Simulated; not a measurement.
## Electronic structure of C6H14B···CH3 in real space

```xyz
25

B     0.2217   -0.5336   -0.7905
C     1.3130    0.0432    0.6181
C     0.8105    0.2166   -2.0781
C     0.4649   -2.1122   -0.6584
C    -1.3364   -0.1342   -0.4964
C    -0.6765    0.5129    0.6121
C    -0.6003    2.0123    0.5462
C    -0.9418   -0.0430    1.9810
H     2.1456   -0.1186   -0.0685
H     1.4828    1.0264    1.0516
H     1.3576   -0.7147    1.3954
H     0.2630   -0.0993   -2.9725
H     1.8673   -0.0261   -2.2426
H     0.7408    1.3089   -2.0402
H     0.0697   -2.5450    0.2670
H     1.5281   -2.3733   -0.7098
H    -0.0389   -2.6245   -1.4852
H    -1.9701   -0.9792   -0.2463
H    -1.7625    0.5276   -1.2438
H    -0.2259    2.3524   -0.4188
H    -1.6179    2.3981    0.6619
H     0.0177    2.4376    1.3391
H    -1.9558    0.2594    2.2626
H    -0.2493    0.3409    2.7322
H    -0.9076   -1.1327    1.9839
```

A transition-state structure; geometry: PBE0-D4/def2-TZVP.

All numbers below come from an electronic-structure code, RKS PBE0-D4/def2-TZVPP.

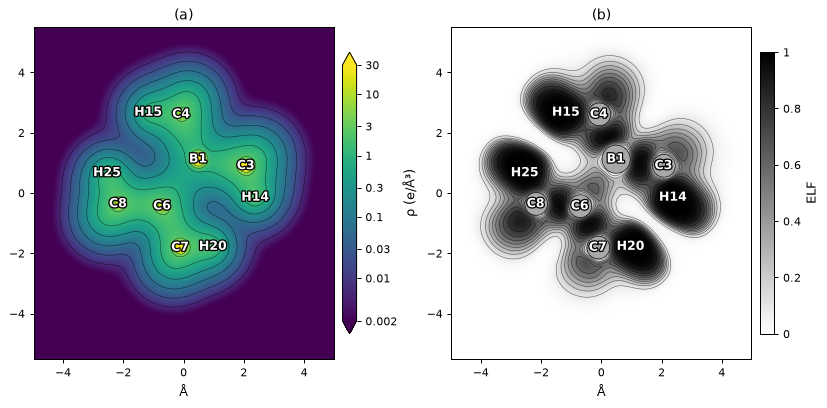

Figure 1. (a) electron density; (b) electron localisation function on the plane of atoms B1, C3 and H14. Grey discs cover the atomic cores in the ELF map.

> Interpret the plot.

Atoms in the plane: B, C and H. C–B (1.60 Å): ρ is about 1.3 e/Å³ halfway; the ELF peaks at about 0.95 between the atoms (localised, covalent bonding). C–H (1.10 Å): ρ is about 1.9 e/Å³ halfway; the ELF climbs to about 1 towards the hydrogen, as it does in any bond to H (an ordinary covalent bond to hydrogen). C–C (1.50 Å): the density is about 1.8 e/Å³ at the midpoint; the ELF peaks at about 0.95 between the atoms; localised, covalent bonding.

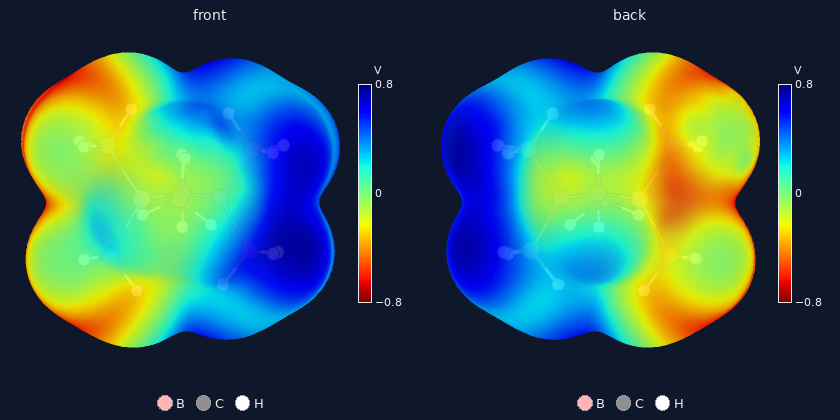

Figure 2. The electrostatic potential painted on the density surface at 0.001 e/bohr³, seen from the front and from behind; the colour scale runs from red (negative) to blue (positive).

> Where is the surface potential most negative and most positive?

The most negative region (about −0.7 V, or −16 kcal/mol for a unit charge) lies over C3 and C4, the most positive (about +0.7 V, or +16 kcal/mol for a unit charge) over the H atoms.

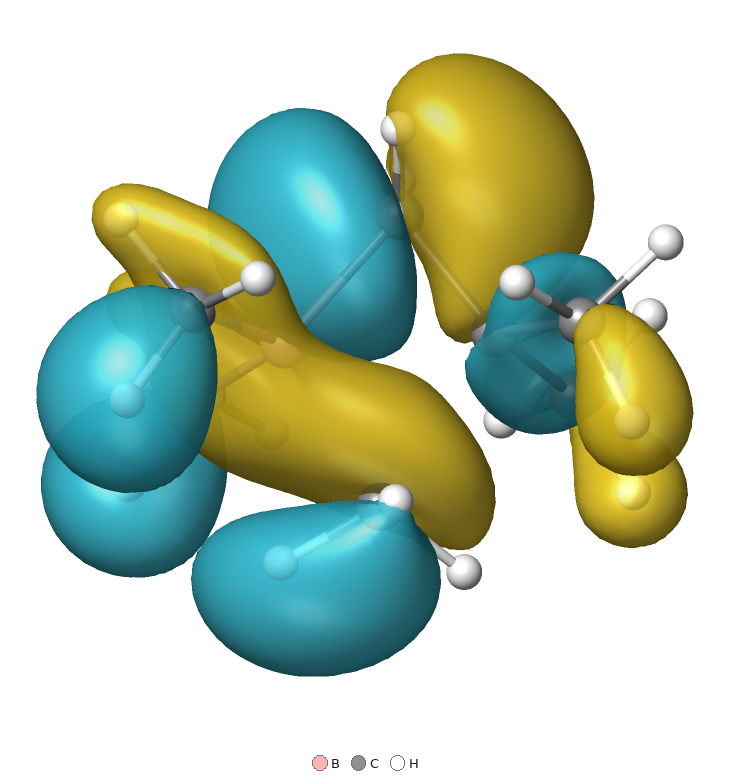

Figure 3. The HOMO at ±0.06 Å⁻³ᐟ² (yellow and cyan are the two phases), seen from one side.

> What is the character of this orbital?

By Hirshfeld shares it lies mainly on C5 (about 30 %), B1 (about 15 %), C2 (about 10 %) and C6 (about 10 %). Its energy is −7.14 eV.

Cost: the PBE0-D4/def2-TZVPP run behind this (25 atoms in its input) took 5.5 s of wall time on one NVIDIA H100 GPU, with 4 threads of AMD EPYC 7R13. The command was `dft run in.yaml --threads 4 --pin off --events-out ev --progress --plain --max-ram 66560MiB --backend cuda --devices 0, --max-vram 37GiB`. The host and GPU were shared, so the time is rough. The program was a development build.
